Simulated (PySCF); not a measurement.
# WH4 (charge +1): single-point calculation

- system: WH4, charge +1, multiplicity 2
- method: UKS r2SCAN, W def2-SVP with ECP60, H def2-SVP; non-relativistic Hamiltonian with a scalar-relativistic core potential; density fitting (PySCF 2.14.0)

The run did not end well.

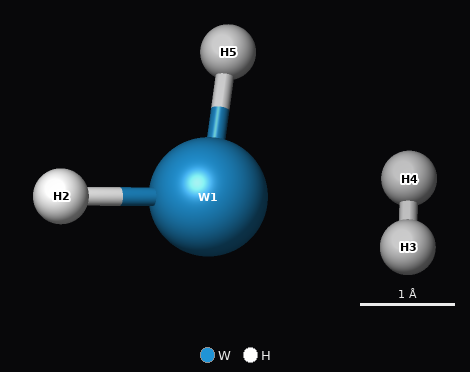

The input geometry (ball-and-stick view, seen at a tilt; atoms are numbered from 1 in the order of the input). Sticks mark near contacts. Bond lengths as drawn: H–H 0.78 Å and H–W 1.67 to 1.69 Å.

**Outcome**

```json
{"quantity": "outcome", "value": "not converged"}
{"quantity": "hardware", "value": "2 threads of Intel Xeon @ 2.50GHz (Skylake/Cascade Lake), 189 GiB of memory available, shared host"}
{"quantity": "wall time", "value": "2.2 s (CPU time 4.4 s)"}
{"quantity": "peak memory", "value": "1.4 GiB"}
```

**What went wrong**

Some settings of this run were drawn to be unusual or wrong. The run did not converge. Its last values are not results. The SCF reached its limit of 5 cycles.

**Input file**
```python
mol = gto.M(atom='''
W      0.58990     0.09333     0.00000
H      2.21351    -0.38518    -0.00000
H     -1.39403     1.25960     0.00000
H     -1.70557     0.54767     0.00000
H     -0.25556    -1.35254    -0.00000''',
    basis={'W': 'def2-SVP', 'H': 'def2-SVP'},
    ecp={'W': 'def2-SVP'},
    charge=1, spin=1)
mf = dft.UKS(mol, xc='R2SCAN')
mf.grids.atom_grid = (50, 194)  # f atoms: at least (60, 302), unpruned
mf = mf.density_fit()  # W def2-universal-JKFIT, H def2-universal-JKFIT
mf.conv_tol = 1e-08; mf.max_cycle = 5
mf.kernel(dm0)
```

The script is an equivalent of the set-up of the self-consistent field. The run itself was carried out by a driver, which started from the orbitals of the step before it where there was one and computed the further properties.

Launched with:
```bash
OMP_NUM_THREADS=2 python <driver script>
```

**Log**
```
init E= -68.4170477474041
cycle= 1 E= -66.4613592641688  delta_E= 1.96  |g|= 1.31  |ddm|= 2.29
  HOMO = -0.16674834274  LUMO = -0.162593466939  gap/eV = 0.11306
cycle= 2 E= -62.6933599618574  delta_E= 3.77  |g|= 2.54  |ddm|= 8.06
  HOMO = -0.254693999571  LUMO = -0.240391232542  gap/eV = 0.38920
cycle= 3 E= -68.3455177766946  delta_E= -5.65  |g|= 0.921  |ddm|= 7.22
  HOMO = -0.370393992104  LUMO = -0.357435157749  gap/eV = 0.35263
cycle= 4 E= -68.8389534058538  delta_E= -0.493  |g|= 0.409  |ddm|= 1.34
  HOMO = -0.392259247315  LUMO = -0.376928767758  gap/eV = 0.41716
cycle= 5 E= -68.9807719122007  delta_E= -0.142  |g|=  0.2  |ddm|= 1.27
```

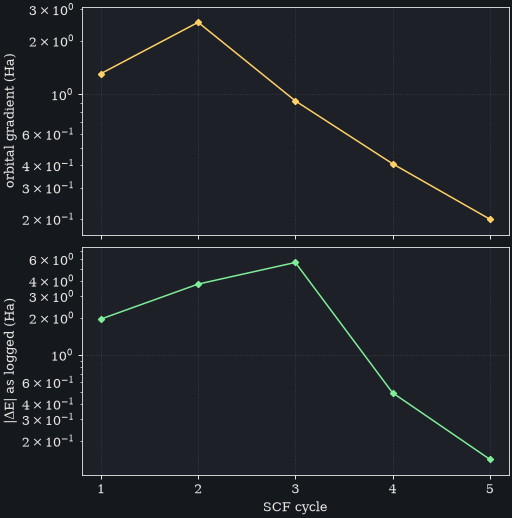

Convergence of the self-consistent field: orbital gradient and size of the energy change against the SCF cycle. The residual is still falling at the last step (down to 0.2), so the run was stopped before it got there.

```
SCF not converged.
```
